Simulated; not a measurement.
The U²¹⁺ ion in the configuration [Xe] 4f14 5d3 (high spin). Theory: scalar-relativistic Kohn-Sham, exchange-only LDA, spin-polarised, spherical densities, point nucleus (computed with the in-house radial solver).

```
Z 92
configuration [Xe] 4f14 5d3
relativity scalar-relativistic
functional lda,
spin polarised
nucleus point
c 137.035999084
```

Wanted: the radial probability densities P² of 5d up and 5p up.

5p up: outer maximum at 0.683 bohr, ⟨r⟩ = 0.706 bohr, 3 nodes, eigenvalue −628.7 eV; 5d up: outer maximum at 0.748 bohr, ⟨r⟩ = 0.779 bohr, 2 nodes, eigenvalue −507.8 eV.

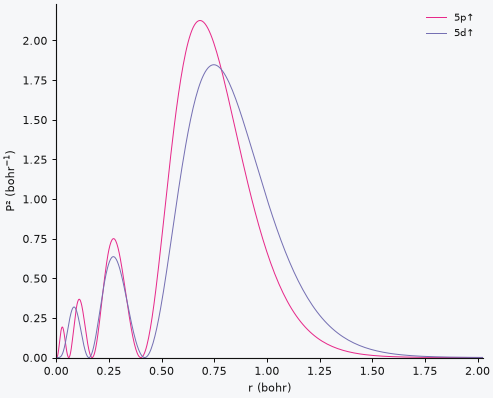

Run time: the run behind this took 0.46 s of wall time on one thread (processor not recorded).
